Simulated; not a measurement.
**[NO2]+ (SMILES O=[N+]=O) at 3 levels**

Aim: a comparison of 3 runs (BHLYP/STO-3G, CCSD/STO-3G, CCSD(T)/STO-3G) of [NO2]+. 

The results are computed with an electronic-structure code.

9 further runs of the same task are left out: 8 that didn't finish, 1 set aside as unsound or not needed.

## Step 1: The system as given

[NO2]+: 3 atoms, total charge +1, spin state singlet. SMILES: `O=[N+]=O`. The N2–O1 distance was set to 2.182 Å, away from the relaxed value. At this shape a bond of the SMILES string is far longer than usual.

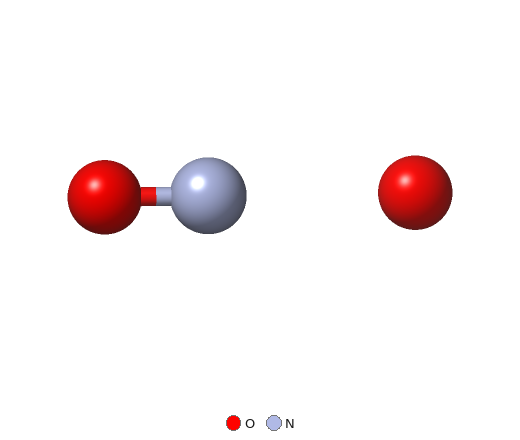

The structure, seen from a chosen angle (oxygen red, nitrogen light blue).

## Step 2: A single-point energy at BHLYP/STO-3G (run 1)

The input, in.yaml:

```yaml
basis:
  gaussian:
    orbitals: STO-3G
crystal:
  periodic: [false, false, false]
  atoms:
    - {symbol: O, position_ang: [-1.126413, 1.822428, -0.412009]}
    - {symbol: N, position_ang: [-0.000010, -0.000010, -0.000000]}
    - {symbol: O, position_ang: [0.563210, -0.911180, 0.206000]}
total_charge: 1
hamiltonian:
  xc: {name: BHLYP}
magnetization:
  spin_polarized: false
accuracy: high
```

Command:

```
dft run in.yaml --threads 1 --pin off --max-ram 2610MiB --events-out events.jsonl --progress --plain --runs-dir runs
```

The program printed:

```text
Warning: RAYON_NUM_THREADS=1 ignored (pool sized by the plan → 1); use --threads N
Functional definition: BHLYP
  name "BHLYP"
  parameter a = 0.5
  exchange = (1 - a)*b88_x + a*exact_x
  correlation = lyp_c
238 factors; integrals over basis functions are off by at most 3.3e-8 eV
mean field evaluation 1: about -5484.6974 eV, gradient 2.1e1 eV
mean field evaluation 2: about -5324.6987 eV, gradient 7.9e1 eV
mean field evaluation 4: about -5485.9211 eV, gradient 1.2e1 eV
mean field evaluation 8: about -5486.9843 eV, gradient 4.5e0 eV
mean field evaluation 16: about -5487.2289 eV, gradient 3.0e-2 eV
mean field evaluation 32: about -5475.2301 eV, gradient 5.5e1 eV
mean field -5487.22894584 eV, -201.6519443822 hartree, gradient 9.7e-9 eV, S^2 0.000000; 6 other end points of the search recorded, 0 dependent functions left out
reference -5487.22895752 eV, -201.6519448114 hartree; 11, 11 occupied and 4, 4 virtual orbitals, 238 factors
Total energy: -5487.22895752 eV, -201.6519448114 hartree
```

Run time: 0.72 s. Hardware: 1 thread of Arm Neoverse V2, shared host.

## Step 3: A single-point energy at CCSD/STO-3G (run 2)

The input, input.yaml:

```yaml
basis:
  gaussian:
    orbitals: STO-3G
crystal:
  periodic: [false, false, false]
  atoms:
    - {symbol: O, position_ang: [-1.126413, 1.822428, -0.412009]}
    - {symbol: "N", position_ang: [-0.000010, -0.000010, -0.000000]}
    - {symbol: O, position_ang: [0.563210, -0.911180, 0.206000]}
total_charge: 1
magnetization:
  spin_polarized: false
  initial_magnetization: 0
correlation:
  method: ccsd
  frozen_orbitals: {"N": 1, O: 1}
accuracy: high
scf:
  omitted_lower_state_checks: [cluster_reference, increment]
```

Command:

```
dft run input.yaml --threads 1 --pin off --max-ram 2610MiB --events-out events.jsonl --progress --plain --runs-dir runs
```

The program printed:

```text
Warning: RAYON_NUM_THREADS=1 ignored (pool sized by the plan → 1); use --threads N
[... 13 lines left out ...]
3 core orbitals not correlated: weight in the atoms' cores, before any rotation towards them, 1.000 or more for the frozen orbitals, at most 0.000 for the correlated occupied ones
[... 67 lines left out ...]
Total energy: -5471.45181888 eV, -201.0721456605 hartree
Checks for a lower state left out: cluster_reference, increment
```

Run time: 0.2 s. Hardware: 1 thread of Arm Neoverse V2, shared host.

## Step 4: The energy at CCSD(T)/STO-3G (run 3)

The input, job.yaml:

```yaml
crystal:
  periodic: [false, false, false]
  atoms:
    - symbol: O
      position_ang: [-1.126413, 1.822428, -0.412009]
    - symbol: N
      position_ang: [-0.000010, -0.000010, -0.000000]
    - symbol: O
      position_ang: [0.563210, -0.911180, 0.206000]
basis:
  gaussian: {orbitals: STO-3G}
total_charge: 1
correlation: {method: ccsd_t, frozen_orbitals: {"N": 1, O: 1}}
accuracy: high
scf: {omitted_lower_state_checks: [cluster_reference, increment]}
```

Command:

```
dft run job.yaml --threads 1 --pin off --max-ram 2610MiB --events-out events.jsonl --progress --plain --runs-dir runs
```

The program printed:

```text
Warning: RAYON_NUM_THREADS=1 ignored (pool sized by the plan → 1); use --threads N
[... 13 lines left out ...]
3 core orbitals not correlated: weight in the atoms' cores, before any rotation towards them, 1.000 or more for the frozen orbitals, at most 0.000 for the correlated occupied ones
[... 68 lines left out ...]
Total energy: -5471.61454797 eV, -201.0781258445 hartree
Checks for a lower state left out: cluster_reference, increment
```

Run time: 0.22 s. Hardware: 1 thread of Arm Neoverse V2, shared host.

## Step 5: All runs side by side

| run | level | frozen core orbitals | energy (Eh) | wall time |
| --- | --- | --- | --- | --- |
| 1 | BHLYP/STO-3G | – | -201.651945 | 0.72 s |
| 2 | CCSD/STO-3G | 3 | -201.072146 | 0.2 s |
| 3 | CCSD(T)/STO-3G | 3 | -201.078126 | 0.22 s |

## Step 6: What came out

| quantity | value |
| --- | --- |
| run 3: total energy | -201.07813 Eh |
| run 3: correlation energy (3 core orbitals frozen) | -221.7 mEh |
| run 3: (T) correction | -5.98 mEh |
| run 3: T1 diagnostic | 0.014 |

**Reading.** In runs 2, 3 the log says that unrestricted orbitals would lower the reference, so the values rest on an unstable closed-shell determinant (other closed-shell runs at this shape may share the fault). In runs 1, 2, 3 the basis is minimal, so the values are rough. All runs together took 1.1 s, the longest 0.72 s.
